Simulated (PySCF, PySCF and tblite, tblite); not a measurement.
# C8H10O2S: conformers and averaged spectra, part 2 of 2

PySCF and tblite. Atoms count from 0. Earlier steps stand in the parts before.

### 5 Shieldings, conformer 2: WP04/pcSseg-1 in water

Job settings and geometry (Å):

```
{"job": {"xc": "WP04", "basis": "pcSseg-1", "solvent": "water", "kind": "nmr", "pop": false}, "charge": 0, "multiplicity": 1}
C     -3.457914     0.174810    -0.028610
C     -1.999688     0.464213    -0.305777
S     -1.008318    -0.795965     0.573187
O     -1.210009    -0.623356     1.986968
O     -1.302298    -2.082488     0.000789
C      0.686650    -0.351613     0.167515
C      1.361070     0.542788     0.975384
C      2.652314     0.914945     0.639329
C      3.247153     0.390698    -0.497968
C      2.561687    -0.509938    -1.298654
C      1.270285    -0.883998    -0.965364
H     -3.635741     0.213898     1.043513
H     -4.106309     0.894321    -0.524665
H     -3.700416    -0.825443    -0.379647
H     -1.748614     0.374852    -1.359036
H     -1.684594     1.428984     0.081861
H      0.871438     0.916298     1.860997
H      3.194629     1.609054     1.263303
H      4.254382     0.680391    -0.758032
H      3.033695    -0.921084    -2.178097
H      0.711680    -1.594424    -1.554295
```

The program printed:

```text
coarse grid: 18688 points
cycle   1  E = -873.3183795744  dE =  2.307e+00  |g| = 1.579e+00  |ddm| = 4.777e+00
cycle   2  E = -872.0823115849  dE =  1.236e+00  |g| = 2.966e+00  |ddm| = 4.149e+00
cycle   3  E = -873.7261207218  dE = -1.644e+00  |g| = 4.036e-01  |ddm| = 3.382e+00
cycle   4  E = -873.7616176534  dE = -3.550e-02  |g| = 1.629e-01  |ddm| = 5.455e-01
cycle   5  E = -873.7675185402  dE = -5.901e-03  |g| = 6.534e-02  |ddm| = 1.796e-01
cycle   6  E = -873.7685660120  dE = -1.047e-03  |g| = 1.504e-02  |ddm| = 6.334e-02
cycle   7  E = -873.7686218143  dE = -5.580e-05  |g| = 4.026e-03  |ddm| = 1.672e-02
cycle   8  E = -873.7686255744  dE = -3.760e-06  |g| = 6.378e-04  |ddm| = 4.184e-03
final grid: 177552 points
cycle   9  E = -873.8962141939  dE = -6.789e-05  |g| = 1.194e-02  |ddm| = 6.464e-02
cycle  10  E = -873.8961723915  dE =  4.180e-05  |g| = 1.865e-02  |ddm| = 2.781e-02
cycle  11  E = -873.8962454838  dE = -7.309e-05  |g| = 3.073e-03  |ddm| = 1.795e-02
cycle  12  E = -873.8962473102  dE = -1.826e-06  |g| = 3.922e-04  |ddm| = 2.598e-03
cycle  13  E = -873.8962473312  dE = -2.097e-08  |g| = 2.622e-04  |ddm| = 6.387e-04
cycle  14  E = -873.8962473492  dE = -1.800e-08  |g| = 6.237e-05  |ddm| = 2.923e-04
cycle  15  E = -873.8962473501  dE = -8.968e-10  |g| = 1.610e-05  |ddm| = 6.523e-05
converged SCF energy = -873.8962473501

GIAO shielding tensors (ppm)
atom      isotropic    diamagn.    paramagn.     s11        s22        s33       span
  0 C      165.957     245.445     -79.488    158.825    163.637    175.410     16.585
  1 C      110.002     259.202    -149.199     82.633     90.387    156.987     74.354
  2 S      164.437    1059.669    -895.231     22.093    169.587    301.632    279.539
  3 O      165.810     405.460    -239.650    104.764    148.400    244.265    139.501
  4 O      165.868     405.104    -239.236    104.921    148.434    244.249    139.328
  5 C       24.544     272.359    -247.814    -50.715     10.556    113.792    164.507
  6 C       42.542     252.470    -209.928    -59.160     17.495    169.291    228.451
  7 C       40.264     255.033    -214.769    -67.382     21.248    166.925    234.308
  8 C       34.948     253.822    -218.874    -77.386     13.934    168.295    245.681
  9 C       40.260     254.989    -214.729    -67.391     21.251    166.920    234.311
 10 C       42.526     252.224    -209.698    -59.174     17.474    169.278    228.451
 11 H       30.251      27.955       2.295     25.414     29.956     35.382      9.968
 12 H       30.394      25.458       4.936     26.356     27.068     37.758     11.403
 13 H       30.252      27.831       2.421     25.413     29.952     35.392      9.978
 14 H       28.933      35.338      -6.405     24.901     30.254     31.645      6.744
 15 H       28.934      35.506      -6.572     24.899     30.250     31.651      6.752
 16 H       24.105      35.351     -11.246     19.773     22.690     29.851     10.079
 17 H       24.179      30.195      -6.016     20.547     24.619     27.371      6.824
 18 H       24.096      28.365      -4.269     20.774     24.479     27.034      6.259
 19 H       24.180      30.028      -5.849     20.547     24.619     27.372      6.825
 20 H       24.104      35.191     -11.087     19.770     22.688     29.854     10.084
```

Wall time 58 s (1 thread of Arm Neoverse V2, shared host); peak memory 1.3 GiB.

In short: HOMO -8.87 eV, LUMO -3.13 eV; dipole 6.74 D.

### 6 Single-point energy, conformer 2: B3LYP/def2-SVP in water

The job, as its differences from that of step 5:

```diff
@@ -1,2 +1,2 @@
-{"job": {"xc": "WP04", "basis": "pcSseg-1", "solvent": "water", "kind": "nmr", "pop": false}, "charge": 0, "multiplicity": 1}
+{"job": {"xc": "B3LYP", "basis": "def2-SVP", "solvent": "water", "kind": "sp"}, "charge": 0, "multiplicity": 1}
 C     -3.457914     0.174810    -0.028610
```

The program printed:

```text
coarse grid: 18688 points
cycle   1  E = -858.5855028453  dE =  2.351e+00  |g| = 1.212e+00  |ddm| = 5.923e+00
cycle   2  E = -857.8868009902  dE =  6.987e-01  |g| = 2.261e+00  |ddm| = 3.568e+00
cycle   3  E = -858.8576872713  dE = -9.709e-01  |g| = 2.149e-01  |ddm| = 2.593e+00
cycle   4  E = -858.8682976420  dE = -1.061e-02  |g| = 9.045e-02  |ddm| = 3.479e-01
cycle   5  E = -858.8702653799  dE = -1.968e-03  |g| = 2.931e-02  |ddm| = 1.131e-01
cycle   6  E = -858.8704913041  dE = -2.259e-04  |g| = 6.154e-03  |ddm| = 3.411e-02
cycle   7  E = -858.8705011630  dE = -9.859e-06  |g| = 1.428e-03  |ddm| = 8.726e-03
final grid: 177552 points
cycle   8  E = -859.0043727229  dE = -4.558e-05  |g| = 7.463e-03  |ddm| = 4.396e-02
cycle   9  E = -859.0043608633  dE =  1.186e-05  |g| = 1.047e-02  |ddm| = 1.898e-02
cycle  10  E = -859.0043866827  dE = -2.582e-05  |g| = 1.468e-03  |ddm| = 1.153e-02
cycle  11  E = -859.0043871039  dE = -4.213e-07  |g| = 1.988e-04  |ddm| = 1.520e-03
cycle  12  E = -859.0043871096  dE = -5.627e-09  |g| = 1.192e-04  |ddm| = 3.589e-04
cycle  13  E = -859.0043871133  dE = -3.719e-09  |g| = 3.021e-05  |ddm| = 1.654e-04
cycle  14  E = -859.0043871135  dE = -2.308e-10  |g| = 6.544e-06  |ddm| = 3.750e-05
converged SCF energy = -859.0043871135
```

It took 22 s on 1 thread of Arm Neoverse V2, shared host; peak memory 0.88 GiB.

This run: HOMO -7.46 eV, LUMO -1.07 eV; dipole 6.26 D.

### 7 The ensemble: properties at WP04/pcSseg-1 in water

Job settings and geometry (Å):

```
{"job": {"study": "conf", "smiles": "CCS(=O)(=O)c1ccccc1", "search": {"seed": 1177, "n_embed": 90, "ff_keep": 18, "window": 3.0, "nmax": 8, "temps": [250, 273.15, 298.15, 323.15, 373.15], "t_ref": 298.15, "order": 0.001}, "level": {"nmr": {"xc": "WP04", "basis": "pcSseg-1", "solvent": "water"}, "sp": {"xc": "B3LYP", "basis": "def2-SVP", "solvent": "water"}}, "kind": "conf"}, "charge": 0, "multiplicity": 1}
C     -3.457914     0.174810    -0.028610
C     -1.999688     0.464213    -0.305777
S     -1.008318    -0.795965     0.573187
O     -1.210009    -0.623356     1.986968
O     -1.302298    -2.082488     0.000789
C      0.686650    -0.351613     0.167515
C      1.361070     0.542788     0.975384
C      2.652314     0.914945     0.639329
C      3.247153     0.390698    -0.497968
C      2.561687    -0.509938    -1.298654
C      1.270285    -0.883998    -0.965364
H     -3.635741     0.213898     1.043513
H     -4.106309     0.894321    -0.524665
H     -3.700416    -0.825443    -0.379647
H     -1.748614     0.374852    -1.359036
H     -1.684594     1.428984     0.081861
H      0.871438     0.916298     1.860997
H      3.194629     1.609054     1.263303
H      4.254382     0.680391    -0.758032
H      3.033695    -0.921084    -2.178097
H      0.711680    -1.594424    -1.554295
```

The program printed:

```text
conformer  sym    E(xTB)   E(DFT)   G(298.15 K)  weight  dipole/D
    1     C1      0.000    0.242    0.093   0.4609    6.469
    2     Cs      0.657    0.000    0.000   0.5391    6.256

mean shielding (ppm) by class
class atoms           250 K   273.15 K   298.15 K   323.15 K   373.15 K
  0 C  0            164.557    164.509    164.465    164.426    164.363
  1 C  1            110.769    110.795     110.82    110.841    110.875
  2 S  2            162.188    162.111     162.04    161.978    161.876
  3 O  3,4          162.704    162.597    162.497    162.411    162.269
  4 C  5             25.857     25.902     25.944      25.98     26.039
  5 C  6,10          42.107     42.092     42.079     42.067     42.048
  6 C  7,9           40.325     40.327      40.33     40.331     40.334
  7 C  8             34.867     34.865     34.862      34.86     34.856
  8 H  11,12,13      30.548     30.557     30.564     30.571     30.583
  9 H  14,15         28.846     28.843     28.841     28.838     28.834
 10 H  16,20         24.105     24.105     24.105     24.105     24.105
 11 H  17,19         24.175     24.175     24.174     24.174     24.174
 12 H  18            24.086     24.086     24.086     24.085     24.085
```

The search (ETKDG and KDG, MMFF94s, GFN2-xTB) embedded 90 structures, kept 2 distinct ones after the force field and 2 after xTB; 2 were carried on (window 3.0 kcal/mol at the search's own energies). Energies: B3LYP/def2-SVP in water with D3(BJ).

Conformer by conformer (298 K):

```
no.  group  mirror pair  ΔE xTB  ΔE DFT    ΔG  weight (%)  μ (D)  C0–C1–S2–O3 (°)  O3–S2–C5–C6 (°)     A, B, C (GHz)
  1     C1          yes    0.00    0.24  0.09        46.1   6.47               53              167  1.74, 0.71, 0.67
  2     Cs           no    0.66    0.00  0.00        53.9   6.26              -65              -26  2.18, 0.62, 0.58
```

Energies in kcal/mol. ΔG holds xTB vibrations and rotation, symmetry numbers and mirror pairs.

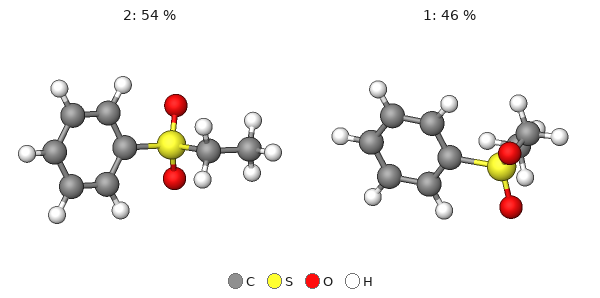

The conformers with their weights.

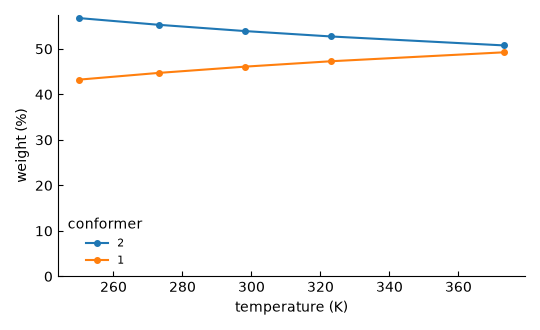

Weights against temperature.

How the weights hang on the way they are made:

```
                      scheme    2   1  mean μ (D)
             DFT free energy   54  46        6.35
DFT energy, symmetry counted   43  57        6.38
            DFT energy alone   60  40        6.34
xTB energy, symmetry counted   14  86        6.44
             xTB free energy   20  80        6.43
       lowest conformer only  100   0        6.26
               equal weights   50  50        6.36
```

Shifts against references run at the same level (1H TMS 31.98, 13C TMS 176.0 ppm of shielding), by class of atoms, at 298 K:

```
        atoms                         environment      no. 2      no. 1    average
           C5      aromatic carbon bearing sulfur      151.4      148.4      150.0
           C8                         aromatic CH      141.0      141.2      141.1
       C7, C9                         aromatic CH      135.7      135.5      135.6
      C6, C10                         aromatic CH      133.4      134.4      133.9
           C1                 sp3 CH2 bonded to S       66.0       64.2       65.1
           C0                       methyl carbon       10.0       13.2       11.5
          H18          hydrogen on an aromatic CH       7.88       7.90       7.89
     H16, H20          hydrogen on an aromatic CH       7.87       7.87       7.87
     H17, H19          hydrogen on an aromatic CH       7.80       7.81       7.80
     H14, H15  hydrogen on an sp3 CH2 bonded to S       3.04       3.24       3.13
H11, H12, H13         hydrogen on a methyl carbon       1.68       1.10       1.41
           S2                      sulfone sulfur    164 (σ)    159 (σ)    162 (σ)
       O3, O4                          S=O oxygen  165.8 (σ)  158.6 (σ)  162.5 (σ)
```

Effective distances for nuclear Overhauser effects, ⟨r⁻⁶⟩^(−1/6) over all pairs of two classes (Å): H17···H18 2.46; H11···H14 2.63; H16···H17 2.79; H14···H16 3.46; H11···H16 3.99.

### 8 Summary of results

The summary covers parts 1 to 2.

| quantity | value |
| --- | --- |
| conformers | 2; the first in weight is no. 2 (Cs), 54 % at 298 K |
| root-mean-square dipole | 6.36 D |
| averaged 13C shifts (WP04/pcSseg-1 in water) | 150.0, 141.1, 135.6, 133.9, 65.1, 11.5 ppm |
| averaged 1H shifts (WP04/pcSseg-1 in water) | 7.89, 7.87, 7.80, 3.13, 1.41 ppm |

In words: At 298 K conformer 2 holds 54 % of the ensemble (57 % at 250 K, 51 % at 373 K). xTB puts no. 1 lowest, DFT no. 2. Among conformers over 5 %, H11, H12, H13 differ by 0.58 ppm, while the average moves by 0.04 ppm from 250 to 373 K.
